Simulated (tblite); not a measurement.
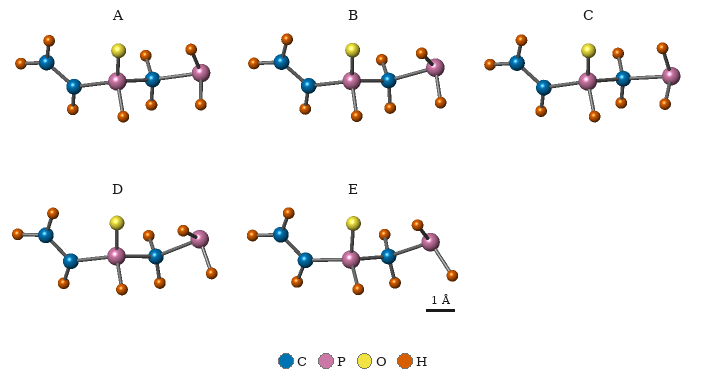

5 geometries from one relaxation of C3H8OP2, in shuffled order. A ball-and-stick model, seen from a free direction.

Method: tblite 0.8.0, GFN2-xTB geometry optimisation, gas phase. 

### Order the frames from highest to lowest energy.

E, D, B, A, C. They are steps 0, 7, 22, 37, 72, at +29.3 kcal/mol, +4.77 kcal/mol, +1.91 kcal/mol, +0.48 kcal/mol relative to the last. The energy falls by 29.3 kcal/mol in 72 geometry steps. The largest move after the best rigid fit is that of an H atom, 0.90 Å. Largest moves by element: H 0.90 Å, P 0.41 Å, O 0.31 Å, C 0.14 Å. Some distances before and after: O–P 1.548 → 1.461 Å, H–P 1.466 → 1.393 Å, C–P 1.795 → 1.835 Å, C–H 1.107 → 1.078 Å. Among the angles between lasting bonds that change: H–P–H 108.4° → 91.6°, C–P–H 109.0° → 94.8°, C–P–H 108.0° → 94.8°. Among other motions, groups turn about C–P by about 40°.
